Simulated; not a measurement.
# CH4BClO: molecular dynamics

The plan is to follow the molecule's vibrations and see whether its bonds hold. The start is relaxed first. Runs: 150 steps of 0.5 fs under a Nosé-Hoover thermostat at 100 K; 150 steps of 0.25 fs at constant energy, with velocities drawn for 700 K. SMILES of the start: CB(O)Cl.

All numbers below are computed with an electronic-structure code (RKS PBE-D4/def2-SVP).

## Step 1: The structure to begin with

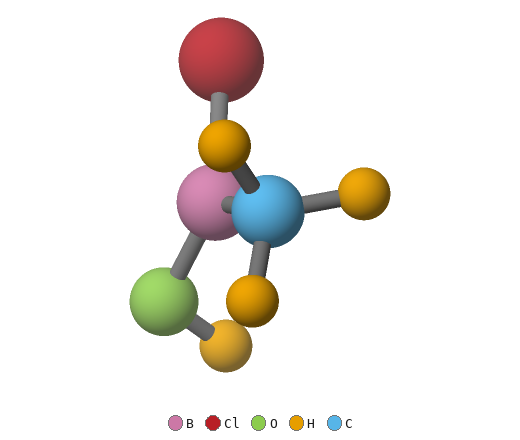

Start, viewed from a free direction; boron pink, chlorine red, oxygen green, hydrogen amber, carbon blue.

Structure file:

```xyz
8

B     0.0000    0.0000    0.0000
Cl    0.0000    0.0000    1.8600
O     1.2211    0.0000   -0.7050
H     1.5209   -0.9519   -0.8599
C    -1.3856    0.0000   -0.8000
H    -1.9458   -0.9305   -0.5708
H    -1.9898    0.8797   -0.4946
H    -1.1839    0.0508   -1.8903
```

## Step 2: Relaxing the start

File input.yaml:

```yaml
crystal:
  periodic: [false, false, false]
  atoms:
    - { symbol: B, position_ang: [0.0, 0.0, 0.0] }
    - { symbol: Cl, position_ang: [0.0, 0.0, 1.86] }
    - { symbol: O, position_ang: [1.2211, 0.0, -0.705] }
    - { symbol: H, position_ang: [1.5209, -0.9519, -0.8599] }
    - { symbol: C, position_ang: [-1.3856, 0.0, -0.8] }
    - { symbol: H, position_ang: [-1.9458, -0.9305, -0.5708] }
    - { symbol: H, position_ang: [-1.9898, 0.8797, -0.4946] }
    - { symbol: H, position_ang: [-1.1839, 0.0508, -1.8903] }
basis:
  gaussian: { orbitals: def2-SVP }
hamiltonian:
  xc: pbe
  dispersion: d4
relax:
  f_tol: 0.02
  max_steps: 40
```

Started as:

```bash
dft run input.yaml --threads 1 --pin off --max-ram 2048MiB --backend cpu --events-out ev --progress --plain --runs-dir out
```

Log, cut to the lines that bear on the results:

```text
Warning: RAYON_NUM_THREADS=1 ignored (pool sized by the plan → 1); use --threads N
[...]
Functional definition: PBE
[...]
882 factors; their error is unknown
[...]
mean field -16333.77277008 eV, -600.2550778716 hartree, gradient 5.1e-5 eV, S^2 0.000000; 0 other end points of the search recorded, 0 dependent functions left out
[...]
reference -16333.77279938 eV, -600.2550789485 hartree; 20, 20 occupied and 60, 60 virtual orbitals, 882 factors
relax step   1: F+E_penalty+E_count = -16333.90519547 eV  Δ(F+E_penalty+E_count) = +0.000e0 eV  max|allowed force component| = 1.587e0 eV/Å  Δτ_max = 0.0000 Å  (26 SCF iters, accepted)
[...]
relax step   3: F+E_penalty+E_count = -16334.15537222 eV  Δ(F+E_penalty+E_count) = -1.164e-1 eV  max|allowed force component| = 1.316e0 eV/Å  Δτ_max = 0.1952 Å  (34 SCF iters, accepted)
[...]
relax step   5: F+E_penalty+E_count = -16334.54129031 eV  Δ(F+E_penalty+E_count) = -1.604e-1 eV  max|allowed force component| = 7.155e-1 eV/Å  Δτ_max = 0.1999 Å  (34 SCF iters, accepted)
[...]
relax step   7: F+E_penalty+E_count = -16334.62118254 eV  Δ(F+E_penalty+E_count) = -7.989e-2 eV  max|allowed force component| = 2.054e-1 eV/Å  Δτ_max = 0.1000 Å  (26 SCF iters, accepted)
[...]
relax step   9: F+E_penalty+E_count = -16334.63011286 eV  Δ(F+E_penalty+E_count) = -8.270e-4 eV  max|allowed force component| = 5.980e-2 eV/Å  Δτ_max = 0.0155 Å  (28 SCF iters, accepted)
[...]
relax step  10: F+E_penalty+E_count = -16334.63071593 eV  Δ(F+E_penalty+E_count) = -6.031e-4 eV  max|allowed force component| = 2.228e-2 eV/Å  Δτ_max = 0.0146 Å  (28 SCF iters, accepted)
[...]
relax step  11: F+E_penalty+E_count = -16334.63079661 eV  Δ(F+E_penalty+E_count) = -8.068e-5 eV  max|allowed force component| = 3.603e-3 eV/Å  Δτ_max = 0.0113 Å  (28 SCF iters, accepted)
882 factors; their error is unknown
[...]
mean field -16334.49659328 eV, -600.2816778837 hartree, gradient 1.1e-5 eV, S^2 0.000000; 1 other end points of the search recorded, 0 dependent functions left out
[...]
reference -16334.49662234 eV, -600.2816789516 hartree; 20, 20 occupied and 60, 60 virtual orbitals, 882 factors
Total energy: -16334.63082567 eV, -600.2866108329 hartree
Atom 0 at    -0.032423    -0.182285    -0.146678 Å, force     0.003603    -0.000891    -0.000242 eV/Å
Atom 1 at     0.123811    -0.214472     1.646007 Å, force     0.000106    -0.001139    -0.000088 eV/Å
Atom 2 at     1.088654    -0.348936    -0.894384 Å, force    -0.002186     0.000960     0.001619 eV/Å
Atom 3 at     1.884217    -0.473757    -0.342769 Å, force     0.000007     0.000690    -0.000025 eV/Å
Atom 4 at    -1.432563     0.028670    -0.817224 Å, force    -0.001319     0.000113    -0.002204 eV/Å
Atom 5 at    -2.125401    -0.788950    -0.526275 Å, force    -0.000636     0.000754     0.001273 eV/Å
Atom 6 at    -1.903087     0.967277    -0.457499 Å, force     0.000351     0.000457    -0.000161 eV/Å
Atom 7 at    -1.366309     0.060553    -1.921776 Å, force     0.000076    -0.000944    -0.000172 eV/Å
Dipole moment:     0.119261    -0.020746    -0.062664 e Å
```

Run time: 24 s. Hardware: 1 thread of Arm Neoverse V2, shared host; peak memory 0.14 GiB.

Relaxation path:

```
step  energy from step 1 (eV)  largest force component (eV/Å)
   1                   0.0000                          1.5874
   2                  -0.1338                          1.2460
   3                  -0.2502                          1.3156
   4                  -0.4757                          0.6463
   5                  -0.6361                          0.7155
  6x                  -0.6096                          1.4633
   7                  -0.7160                          0.2054
   8                  -0.7241                          0.1375
   9                  -0.7249                          0.0598
  10                  -0.7255                          0.0223
  11                  -0.7256                          0.0036
```

Step 1 is the start. 1 step was tried and not accepted (marked x).

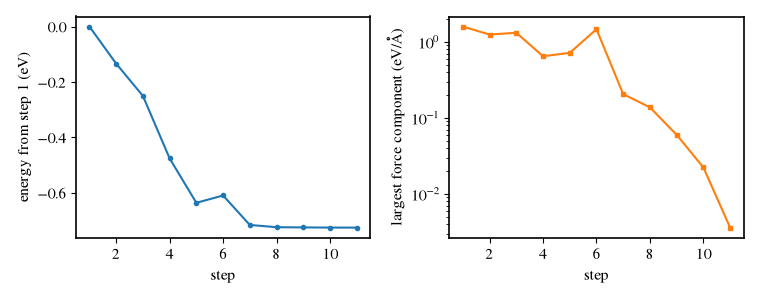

How energy and force went from step to step.

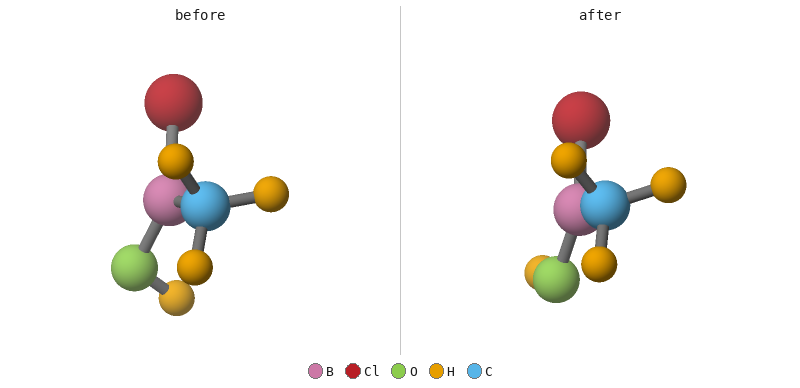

Before and after, at one scale.

After: Bond lengths: B1–Cl2 1.800 Å, B1–O3 1.358 Å, O3–H4 0.976 Å, B1–C5 1.567 Å, C5–H6 1.110 Å, C5–H7 1.110 Å, C5–H8 1.107 Å. Angles: Cl2–B1–O3 118.3°, Cl2–B1–C5 120.4°, O3–B1–C5 121.2°, B1–O3–H4 112.2°, B1–C5–H6 110.3°, B1–C5–H7 110.7°, B1–C5–H8 112.2°, H6–C5–H7 105.9°, H6–C5–H8 108.7°, H7–C5–H8 108.9°.

## Step 3: Run 1

150 steps of 0.5 fs under a Nosé-Hoover thermostat at 100 K, from the relaxed start.

File input.yaml:

```yaml
crystal:
  periodic: [false, false, false]
  atoms:
    - { symbol: B, position_ang: [-0.032423, -0.182285, -0.146678] }
    - { symbol: Cl, position_ang: [0.123811, -0.214472, 1.646007] }
    - { symbol: O, position_ang: [1.088654, -0.348936, -0.894384] }
    - { symbol: H, position_ang: [1.884217, -0.473757, -0.342769] }
    - { symbol: C, position_ang: [-1.432563, 0.02867, -0.817224] }
    - { symbol: H, position_ang: [-2.125401, -0.78895, -0.526275] }
    - { symbol: H, position_ang: [-1.903087, 0.967277, -0.457499] }
    - { symbol: H, position_ang: [-1.366309, 0.060553, -1.921776] }
basis:
  gaussian: { orbitals: def2-SVP }
hamiltonian:
  xc: pbe
  dispersion: d4
md:
  timestep: 0.5
  n_steps: 150
  ensemble: nvt_nose_hoover
  temperature: 100.0
  initial_velocities: maxwell_boltzmann
  seed: 53654
  nose_hoover: { tau: 1.0, chain_length: 1 }
```

Started as:

```bash
dft run input.yaml --threads 1 --pin off --max-ram 2048MiB --backend cpu --events-out ev --progress --plain --runs-dir out
```

Log, cut to the lines that bear on the results:

```text
Warning: RAYON_NUM_THREADS=1 ignored (pool sized by the plan → 1); use --threads N
[...]
[... 1 set-up line as earlier in the session ...]
[...]
882 factors; their error is unknown
[...]
mean field -16334.49655055 eV, -600.2816763133 hartree, gradient 3.7e-5 eV, S^2 0.000000; 0 other end points of the search recorded, 0 dependent functions left out
[...]
reference -16334.49657942 eV, -600.2816773742 hartree; 20, 20 occupied and 60, 60 virtual orbitals, 882 factors
md step     0: t =     0.00 fs  T =   100.0 K  F+E_penalty+E_count = -16334.63075387 eV  E_kin = 0.077556 eV  conserved = -16334.55319787 eV  (26 SCF iters)
[...]
md step    19: t =     9.50 fs  T =    60.6 K  F+E_penalty+E_count = -16334.56384410 eV  E_kin = 0.046997 eV  conserved = -16334.55291001 eV  (29 SCF iters)
[...]
md step    38: t =    19.00 fs  T =    51.7 K  F+E_penalty+E_count = -16334.49615197 eV  E_kin = 0.040082 eV  conserved = -16334.55254057 eV  (30 SCF iters)
[...]
md step    57: t =    28.50 fs  T =    60.5 K  F+E_penalty+E_count = -16334.49017522 eV  E_kin = 0.046891 eV  conserved = -16334.55301858 eV  (29 SCF iters, 3 dispersion substeps)
[...]
md step    75: t =    37.50 fs  T =   104.5 K  F+E_penalty+E_count = -16334.56620997 eV  E_kin = 0.081072 eV  conserved = -16334.55299069 eV  (29 SCF iters, 3 dispersion substeps)
md step    76: t =    38.00 fs  T =   110.9 K  F+E_penalty+E_count = -16334.57241961 eV  E_kin = 0.085989 eV  conserved = -16334.55312657 eV  (29 SCF iters, 3 dispersion substeps)
```

## Step 4: More of the same log: dynamics from the start

The log, continued, cut to the lines that bear on the results:

```text
md step    77: t =    38.50 fs  T =   103.0 K  F+E_penalty+E_count = -16334.57119963 eV  E_kin = 0.079912 eV  conserved = -16334.55303690 eV  (28 SCF iters, 3 dispersion substeps)
[...]
md step    95: t =    47.50 fs  T =    58.1 K  F+E_penalty+E_count = -16334.58501343 eV  E_kin = 0.045086 eV  conserved = -16334.55280754 eV  (29 SCF iters, 3 dispersion substeps)
[...]
md step   113: t =    56.50 fs  T =    45.5 K  F+E_penalty+E_count = -16334.59800356 eV  E_kin = 0.035271 eV  conserved = -16334.55299828 eV  (27 SCF iters)
[...]
md step   131: t =    65.50 fs  T =    32.6 K  F+E_penalty+E_count = -16334.54086697 eV  E_kin = 0.025306 eV  conserved = -16334.55300468 eV  (23 SCF iters, 3 dispersion substeps)
[...]
Total energy: -16334.50201484 eV, -600.2818771222 hartree
Atom 0 at     0.009245    -0.258784    -0.166104 Å, force    -0.643862     0.974735     0.488369 eV/Å
Atom 1 at     0.098123    -0.197576     1.679359 Å, force     0.343324    -0.283749    -0.923427 eV/Å
Atom 2 at     1.095084    -0.353513    -0.970269 Å, force     0.115475    -0.197767     0.408399 eV/Å
Atom 3 at     1.937016    -0.427816    -0.482584 Å, force     0.016268    -0.080300     0.040327 eV/Å
Atom 4 at    -1.407102     0.046308    -0.792322 Å, force    -0.571407    -0.660643    -0.573039 eV/Å
Atom 5 at    -2.086838    -0.857504    -0.657929 Å, force     0.461880     0.543180    -0.151097 eV/Å
Atom 6 at    -1.950178     0.865191    -0.260139 Å, force     0.299106    -0.126614    -0.134105 eV/Å
Atom 7 at    -1.359468     0.273918    -1.904545 Å, force    -0.020784    -0.168841     0.844573 eV/Å
Dipole moment:     0.172727    -0.038844    -0.113198 e Å
```

It took 4 min on 1 thread of Arm Neoverse V2, shared host; peak memory 0.14 GiB.

## Step 5: What the atoms did

One step in 8; energies are changes from step 0:

```
time (fs)  T (K)  potential energy change (meV/atom)  conserved energy change (meV/atom)
      0.0    100                                 0.0                                0.00
      4.0    122                                 2.4                                0.01
      8.0    173                                 7.0                                0.04
     12.0    159                                 9.4                                0.03
     16.0    158                                12.5                                0.03
     20.0    176                                15.7                                0.05
     24.0     74                                16.4                                0.03
     28.0     31                                17.7                                0.02
     32.0     38                                15.1                                0.04
     36.0     73                                12.7                                0.12
     40.0     82                                 9.5                                0.11
     44.0     66                                 6.6                                0.06
     48.0     58                                 5.6                                0.05
     52.0     53                                 5.0                                0.05
     56.0     47                                 3.8                                0.02
     60.0     55                                 5.1                                0.01
     64.0     96                                 9.8                                0.02
     68.0    180                                15.2                                0.04
     72.0    181                                15.6                                0.04
     75.0    116                                16.1                                0.08
```

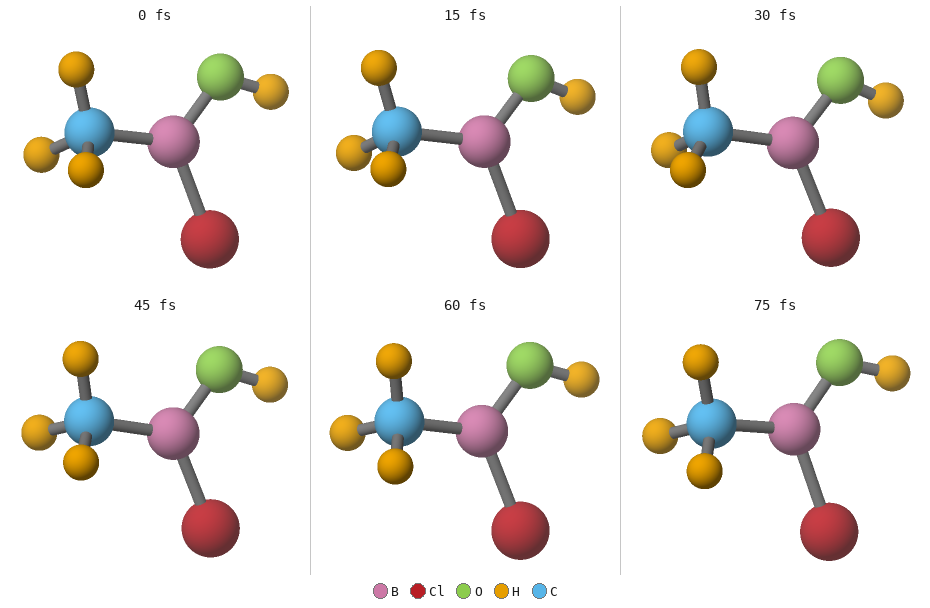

The system at six times, viewed from a chosen angle. Sticks join atoms within a bonding distance in each frame.

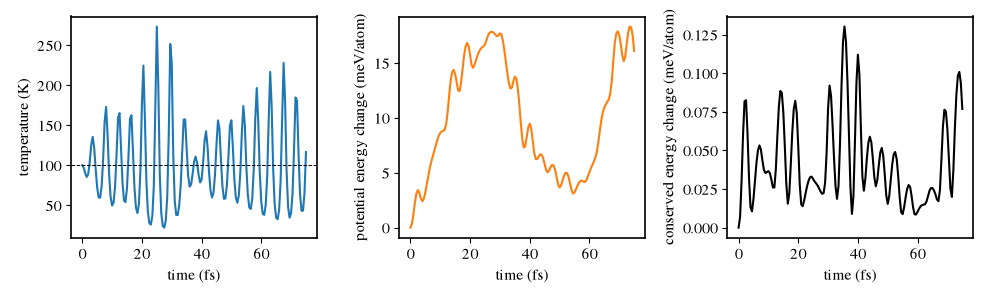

Traces against time; each panel has its own scale. The dashed line is the set temperature.

## Step 6: Positions and forces

Extended XYZ, with forces in eV/Å:

```xyz
8
time_fs=9.5 T=61 dE=0.0669
B    -0.035   -0.112   -0.163   -0.119   -0.864    0.166
Cl    0.134   -0.222    1.649   -0.183    0.225   -0.298
O     1.097   -0.363   -0.872   -0.439    0.264   -0.420
H     1.853   -0.566   -0.303    0.279    0.028    0.242
C    -1.460    0.018   -0.846    0.103    0.325    1.261
H    -2.119   -0.823   -0.496    0.313    0.256   -0.215
H    -1.952    0.944   -0.457    0.008   -0.171   -0.168
H    -1.429    0.060   -1.933    0.038   -0.062   -0.567
8
time_fs=19.0 T=52 dE=0.1346
B    -0.046   -0.082   -0.171    0.096   -0.798    0.275
Cl    0.144   -0.226    1.645   -0.318    0.302   -0.318
O     1.099   -0.372   -0.852   -0.634    0.338   -0.422
H     1.800   -0.602   -0.224    0.353   -0.003    0.175
C    -1.470    0.034   -0.851   -0.369   -0.210    1.290
H    -2.037   -0.898   -0.530    0.298    0.656   -0.035
H    -2.087    0.914   -0.531    0.282   -0.368    0.045
H    -1.474    0.002   -1.930    0.292    0.081   -1.010
8
time_fs=28.0 T=31 dE=0.1418
B    -0.058   -0.107   -0.158   -0.173    0.079    0.340
Cl    0.150   -0.225    1.632   -0.332    0.181    0.241
O     1.084   -0.372   -0.836    0.061    0.059   -0.327
H     1.783   -0.569   -0.180    0.050    0.018   -0.228
C    -1.466    0.054   -0.849    0.406   -0.573    0.433
H    -1.939   -0.900   -0.514   -0.183   -0.012   -0.247
H    -2.186    0.838   -0.539    0.374    0.131    0.023
H    -1.332    0.005   -1.940   -0.202    0.117   -0.236
8
time_fs=37.5 T=105 dE=0.0645
B    -0.069   -0.134   -0.128    0.574   -0.175   -0.312
Cl    0.148   -0.219    1.626   -0.283    0.122    0.846
O     1.066   -0.366   -0.840    0.345    0.024   -0.205
H     1.837   -0.528   -0.249   -0.352    0.074   -0.259
C    -1.438    0.038   -0.841    0.032    0.202   -0.223
H    -1.988   -0.892   -0.638   -0.376   -0.292    0.066
H    -2.071    0.877   -0.490    0.066   -0.022    0.089
H    -1.307    0.105   -1.938   -0.007    0.067   -0.002
8
time_fs=47.0 T=74 dE=0.0442
B    -0.046   -0.162   -0.129   -0.428   -0.348   -0.212
Cl    0.140   -0.213    1.639   -0.142    0.080    0.470
O     1.062   -0.359   -0.864    0.308    0.034   -0.642
H     1.850   -0.498   -0.319    0.299   -0.027    0.186
C    -1.431    0.019   -0.843    0.408    1.061   -0.107
H    -2.100   -0.827   -0.727   -0.433   -0.737    0.238
H    -1.956    0.894   -0.404   -0.089   -0.029   -0.022
H    -1.315    0.204   -1.932    0.078   -0.033    0.089
8
time_fs=56.0 T=47 dE=0.0306
B    -0.044   -0.209   -0.144    0.178    0.015   -0.056
Cl    0.131   -0.206    1.661   -0.056   -0.065   -0.313
O     1.079   -0.354   -0.905   -0.328   -0.002    0.129
H     1.880   -0.462   -0.364    0.152   -0.022    0.109
C    -1.433    0.025   -0.842    0.449    0.704    0.103
H    -2.135   -0.806   -0.720   -0.221   -0.493   -0.027
H    -1.926    0.888   -0.342   -0.010    0.013   -0.121
H    -1.282    0.265   -1.918   -0.164   -0.149    0.176
8
time_fs=65.5 T=33 dE=0.0899
B    -0.029   -0.262   -0.165    0.212    0.945    0.339
Cl    0.117   -0.200    1.679    0.082   -0.264   -0.940
O     1.093   -0.349   -0.943   -0.414   -0.185    0.501
H     1.909   -0.422   -0.413    0.034   -0.076    0.043
C    -1.427    0.047   -0.819    0.015   -0.349   -0.602
H    -2.087   -0.849   -0.741   -0.061    0.179    0.152
H    -1.941    0.906   -0.332    0.075   -0.231   -0.001
H    -1.335    0.252   -1.921    0.057   -0.020    0.508
8
time_fs=75.0 T=116 dE=0.1288
B     0.009   -0.259   -0.166   -0.644    0.975    0.488
Cl    0.098   -0.198    1.679    0.343   -0.284   -0.923
O     1.095   -0.353   -0.970    0.116   -0.198    0.408
H     1.937   -0.428   -0.483    0.016   -0.080    0.040
C    -1.407    0.046   -0.792   -0.571   -0.661   -0.573
H    -2.087   -0.858   -0.658    0.462    0.543   -0.151
H    -1.950    0.865   -0.260    0.299   -0.127   -0.134
H    -1.359    0.274   -1.905   -0.021   -0.169    0.845
```

On run 1: Against a set 100 K the second half averages 99 K with a spread of 48 K. A thermostat time of 1 fs is as short as the fastest vibrations or shorter, so the thermostat can drive swings of its own. The conserved energy strays from its start by at most 0.13 meV/atom, 1.3 % of the mean kinetic energy, so a step of 0.5 fs is short enough over this time. No bond forms or breaks.

## Step 7: Run 2

150 steps of 0.25 fs at constant energy, with velocities drawn for 700 K, from the relaxed start.

input.yaml, as its differences from that of step 3:

```diff
@@ -17,8 +17,7 @@
 md:
-  timestep: 0.5
+  timestep: 0.25
   n_steps: 150
-  ensemble: nvt_nose_hoover
-  temperature: 100.0
+  ensemble: nve
+  temperature: 700.0
   initial_velocities: maxwell_boltzmann
-  seed: 53654
-  nose_hoover: { tau: 1.0, chain_length: 1 }
+  seed: 375821
```

Started as:

```bash
dft run input.yaml --threads 1 --pin off --max-ram 2048MiB --backend cpu --events-out ev --progress --plain --runs-dir out
```

Log, cut to the lines that bear on the results:

```text
Warning: RAYON_NUM_THREADS=1 ignored (pool sized by the plan → 1); use --threads N
[...]
[... 1 set-up line as earlier in the session ...]
[...]
882 factors; their error is unknown
[...]
mean field -16334.49655055 eV, -600.2816763133 hartree, gradient 3.7e-5 eV, S^2 0.000000; 0 other end points of the search recorded, 0 dependent functions left out
[...]
reference -16334.49657942 eV, -600.2816773742 hartree; 20, 20 occupied and 60, 60 virtual orbitals, 882 factors
md step     0: t =     0.00 fs  T =   700.0 K  F+E_penalty+E_count = -16334.63075387 eV  E_kin = 0.542892 eV  conserved = -16334.08786188 eV  (26 SCF iters)
[...]
md step    18: t =     4.50 fs  T =   388.2 K  F+E_penalty+E_count = -16334.38871415 eV  E_kin = 0.301108 eV  conserved = -16334.08760588 eV  (30 SCF iters)
[...]
md step    36: t =     9.00 fs  T =   266.7 K  F+E_penalty+E_count = -16334.29412717 eV  E_kin = 0.206840 eV  conserved = -16334.08728740 eV  (30 SCF iters)
[...]
md step    54: t =    13.50 fs  T =   320.1 K  F+E_penalty+E_count = -16334.33542905 eV  E_kin = 0.248227 eV  conserved = -16334.08720247 eV  (30 SCF iters)
[...]
md step    72: t =    18.00 fs  T =   193.7 K  F+E_penalty+E_count = -16334.23745018 eV  E_kin = 0.150201 eV  conserved = -16334.08724944 eV  (30 SCF iters)
md step    73: t =    18.25 fs  T =   179.6 K  F+E_penalty+E_count = -16334.22652702 eV  E_kin = 0.139321 eV  conserved = -16334.08720569 eV  (23 SCF iters)
md step    74: t =    18.50 fs  T =   170.2 K  F+E_penalty+E_count = -16334.21915167 eV  E_kin = 0.131978 eV  conserved = -16334.08717319 eV  (27 SCF iters)
```

## Step 8: The log goes on: dynamics from the start

Output, continued, cut to the lines that bear on the results:

```text
md step    75: t =    18.75 fs  T =   165.9 K  F+E_penalty+E_count = -16334.21584347 eV  E_kin = 0.128690 eV  conserved = -16334.08715309 eV  (22 SCF iters)
[...]
md step    94: t =    23.50 fs  T =   432.0 K  F+E_penalty+E_count = -16334.42258293 eV  E_kin = 0.335076 eV  conserved = -16334.08750650 eV  (27 SCF iters)
[...]
md step   113: t =    28.25 fs  T =   268.9 K  F+E_penalty+E_count = -16334.29603218 eV  E_kin = 0.208561 eV  conserved = -16334.08747138 eV  (30 SCF iters)
[...]
md step   132: t =    33.00 fs  T =   335.4 K  F+E_penalty+E_count = -16334.34775139 eV  E_kin = 0.260090 eV  conserved = -16334.08766094 eV  (27 SCF iters)
[...]
md step   149: t =    37.25 fs  T =   473.7 K  F+E_penalty+E_count = -16334.45505478 eV  E_kin = 0.367393 eV  conserved = -16334.08766195 eV  (29 SCF iters)
[...]
md step   150: t =    37.50 fs  T =   483.2 K  F+E_penalty+E_count = -16334.46245979 eV  E_kin = 0.374744 eV  conserved = -16334.08771608 eV  (27 SCF iters)
Total energy: -16334.46248856 eV, -600.2804245584 hartree
Atom 0 at     0.005407    -0.210108    -0.136765 Å, force     1.145735     0.286817    -0.895495 eV/Å
Atom 1 at     0.077488    -0.210443     1.616757 Å, force     0.528256    -0.138243     0.951372 eV/Å
Atom 2 at     1.113969    -0.343662    -0.934320 Å, force    -0.302012    -0.031232     0.578633 eV/Å
Atom 3 at     1.919699    -0.436392    -0.394487 Å, force     0.163953    -0.066842    -0.003633 eV/Å
Atom 4 at    -1.373534     0.028014    -0.718598 Å, force    -0.972423     0.870994    -0.646198 eV/Å
Atom 5 at    -2.012230    -0.713256    -0.263668 Å, force    -0.923076    -0.615142     0.444908 eV/Å
Atom 6 at    -1.773838     1.022812    -0.411655 Å, force     0.074864    -0.176021     0.160851 eV/Å
Atom 7 at    -1.525958    -0.027245    -1.797483 Å, force     0.284703    -0.130331    -0.590438 eV/Å
Dipole moment:     0.118666    -0.014097    -0.008722 e Å
```

Wall time 4.1 min (1 thread of Arm Neoverse V2, shared host); peak memory 0.14 GiB.

(Part 1 of 2 ends here.)
